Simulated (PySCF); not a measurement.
**One shape, several levels: C4H9NO (butyramide)**

We compute a comparison of 6 runs (HF/3-21G, B3LYP/6-31G*, PBE0/def2-SVP, TPSSh/6-311G**, r2SCAN/def2-SVPD) of C4H9NO (butyramide). The job is set up through a Python script.

The results are computed with PySCF 2.14.0.

### Step 1. The molecule

The species is C4H9NO (15 atoms), meant as a singlet with charge 0. SMILES: `CCCC(N)=O`. The shape is that of a PBE0-D4/def2-TZVP optimisation. This is one conformer, not always the lowest.

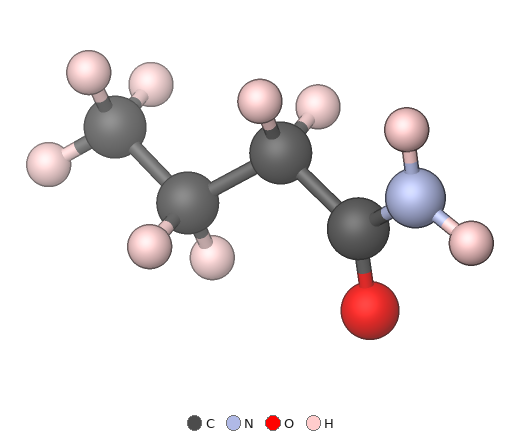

The structure, seen from a chosen angle (carbon dark grey, nitrogen light blue, oxygen red, hydrogen pink).

### Step 2. Energy and forces at HF/3-21G (run 1)

File calc.py:

```python
# butyramide
from pyscf import gto

system = gto.M(
    atom='''
C     -1.692570    -1.444240    -0.409880
C     -0.238020    -1.042870    -0.245130
C     -0.072520     0.445540     0.003810
C      1.380010     0.874860     0.030990
N      1.653430     1.934920     0.833390
O      2.238530     0.329720    -0.629630
H     -2.151090    -0.927640    -1.258100
H     -2.279980    -1.200360     0.480260
H     -1.789350    -2.517810    -0.585010
H      0.339030    -1.309000    -1.133270
H      0.212460    -1.597420     0.584240
H     -0.578100     0.743700     0.928650
H     -0.551890     1.010860    -0.805460
H      0.940930     2.397700     1.365480
H      2.589150     2.302030     0.839640
''',
    verbose=4,
    max_memory=1860,
    basis='3-21g',
    spin=0,
    charge=0,
)

mf = system.RHF()
mf.conv_tol = 1e-10
mf.kernel()
if not mf.converged:
    mf = mf.newton().run(mf.mo_coeff, mf.mo_occ)

e_tot = mf.e_tot
print('E(%s) = %.9f' % ('HF', e_tot))
grad = mf.nuc_grad_method().kernel()
mf.analyze()
```

Started as:

```console
$ OMP_NUM_THREADS=1 python calc.py
```

Output:

```text
PySCF version 2.14.0

[... 96 lines left out ...]
MO #2   energy= -15.4951918999505  occ= 2
[... 13 lines left out ...]
MO #16  energy= -0.592111142700827 occ= 2
[... 13 lines left out ...]
MO #30  energy= 0.337940039948408  occ= 0
[... 13 lines left out ...]
MO #44  energy= 1.01344646538092   occ= 0
[... 13 lines left out ...]
MO #58  energy= 1.43358346446444   occ= 0
[... 13 lines left out ...]
MO #72  energy= 3.77146936170616   occ= 0
[... 90 lines left out ...]
Dipole moment(X, Y, Z, Debye): -2.31554,  2.17251,  2.10652
```

It took 2.8 s on 1 thread of Arm Neoverse V2, shared host; peak memory 0.14 GiB.

### Step 3. Energy and gradient at B3LYP/6-31G(d) (spherical functions) (run 2)

File start.xyz:

```xyz
15

C     -1.692570    -1.444240    -0.409880
C     -0.238020    -1.042870    -0.245130
C     -0.072520     0.445540     0.003810
C      1.380010     0.874860     0.030990
N      1.653430     1.934920     0.833390
O      2.238530     0.329720    -0.629630
H     -2.151090    -0.927640    -1.258100
H     -2.279980    -1.200360     0.480260
H     -1.789350    -2.517810    -0.585010
H      0.339030    -1.309000    -1.133270
H      0.212460    -1.597420     0.584240
H     -0.578100     0.743700     0.928650
H     -0.551890     1.010860    -0.805460
H      0.940930     2.397700     1.365480
H      2.589150     2.302030     0.839640
```

File calc.py:

```python
# butyramide
from pyscf import gto, dft

mol = gto.Mole()
mol.atom = 'start.xyz'
mol.charge = 0
mol.basis = '6-31g*'
mol.spin = 0
mol.verbose = 4
mol.max_memory = 1860
mol.build()

mf = dft.RKS(mol, xc='b3lyp')
mf.grids.level = 5
mf.conv_tol = 1e-10
mf.kernel()
if not mf.converged:
    mf = mf.newton().run(mf.mo_coeff, mf.mo_occ)

etot = mf.e_tot
print('E(%s) = %.9f' % ('B3LYP', etot))
grad = mf.nuc_grad_method().kernel()
mf.analyze()
```

Started as:

```console
$ OMP_NUM_THREADS=1 python calc.py
```

Output:

```text
PySCF version 2.14.0

[... 116 lines left out ...]
MO #7   energy= -1.0284332506913   occ= 2
[... 18 lines left out ...]
MO #26  energy= 0.0740019052241374 occ= 0
[... 18 lines left out ...]
MO #45  energy= 0.635438135812389  occ= 0
[... 18 lines left out ...]
MO #64  energy= 1.02363403050082   occ= 0
[... 18 lines left out ...]
MO #83  energy= 1.97438904362347   occ= 0
[... 18 lines left out ...]
MO #102 energy= 3.10821621894298   occ= 0
[... 120 lines left out ...]
Dipole moment(X, Y, Z, Debye): -1.86774,  2.15328,  2.03745
```

Wall time 58 s (1 thread of Arm Neoverse V2, shared host); peak memory 1.1 GiB.

Runs 3 to 5 aren't shown in full; the table further down has their settings and results.

### Step 4. Energy and gradient at r2SCAN/def2-SVPD (run 6)

File job.py:

```python
import pyscf.grad
from pyscf import gto, dft

mol = gto.M(
    atom='''
C   -1.692570  -1.444240  -0.409880
C   -0.238020  -1.042870  -0.245130
C   -0.072520   0.445540   0.003810
C    1.380010   0.874860   0.030990
N    1.653430   1.934920   0.833390
O    2.238530   0.329720  -0.629630
H   -2.151090  -0.927640  -1.258100
H   -2.279980  -1.200360   0.480260
H   -1.789350  -2.517810  -0.585010
H    0.339030  -1.309000  -1.133270
H    0.212460  -1.597420   0.584240
H   -0.578100   0.743700   0.928650
H   -0.551890   1.010860  -0.805460
H    0.940930   2.397700   1.365480
H    2.589150   2.302030   0.839640
''',
    charge=0,
    basis='def2-svpd',
    verbose=4,
    max_memory=1860,
)

mf = dft.RKS(mol, xc='r2scan')
mf.grids.level = 5
mf.conv_tol = 1e-10
mf.kernel()
if not mf.converged:
    mf = mf.newton().run(mf.mo_coeff, mf.mo_occ)

energy = mf.e_tot
print('E(%s) = %.9f' % ('R2SCAN', energy))
grad = mf.Gradients().kernel()
mf.analyze()
```

Started as:

```console
$ OMP_NUM_THREADS=1 python job.py
```

Output:

```text
PySCF version 2.14.0

[... 137 lines left out ...]
MO #25  energy= -0.0069862880023841 occ= 0
[... 33 lines left out ...]
MO #59  energy= 0.367078203914877  occ= 0
[... 33 lines left out ...]
MO #93  energy= 0.656324710610072  occ= 0
[... 33 lines left out ...]
MO #127 energy= 1.32694017430339   occ= 0
[... 33 lines left out ...]
MO #161 energy= 2.16811449862668   occ= 0
[... 33 lines left out ...]
MO #195 energy= 3.89503552107306   occ= 0
[... 213 lines left out ...]
Dipole moment(X, Y, Z, Debye): -2.05963,  2.13113,  2.15098
```

Run time: 5.6 min. Hardware: 1 thread of Arm Neoverse V2, shared host; peak memory 3 GiB.

### Step 5. Overview of the runs

```tsv
run	level	integration grid	Cartesian functions	energy (Eh)	dipole moment (D)	HOMO energy (eV)	LUMO energy (eV)	wall time
1	HF/3-21G	–	no	-284.455325	3.81	-10.74	5.81	2.8 s
2	B3LYP/6-31G* (spherical functions)	5	no	-287.834507	3.50	-6.58	1.08	58 s
3	B3LYP/6-31G* (Cartesian functions)	5	yes	-287.839853	3.51	-6.59	1.07	61 s
4	PBE0/def2-SVP	5	no	-287.302430	3.60	-7.05	1.13	74 s
5	TPSSh/6-311G**	5	no	-287.933659	3.53	-6.21	0.51	4.1 min
6	r2SCAN/def2-SVPD	5	no	-287.484525	3.66	-6.04	-0.19	5.6 min
```

### Step 6. What came out

| quantity | value |
| --- | --- |
| run 6: total energy | -287.48452 Eh |
| run 6: dipole moment | 3.66 D |
| run 6: HOMO energy | -6.04 eV |
| run 6: LUMO energy | -0.19 eV |
| run 6: HOMO–LUMO gap | 5.85 eV |
| run 6: largest force on an atom | 0.784 eV/Å |

The dipole moment (its size) runs from 3.50 D (B3LYP/6-31G*) to 3.81 D (HF/3-21G). The two ends differ in method and basis. The HOMO–LUMO gap runs from 5.85 eV (r2SCAN/def2-SVPD) to 16.55 eV (HF/3-21G). Totals of different functionals can't be ranked against each other. All runs together took 13 min, the longest 5.6 min.
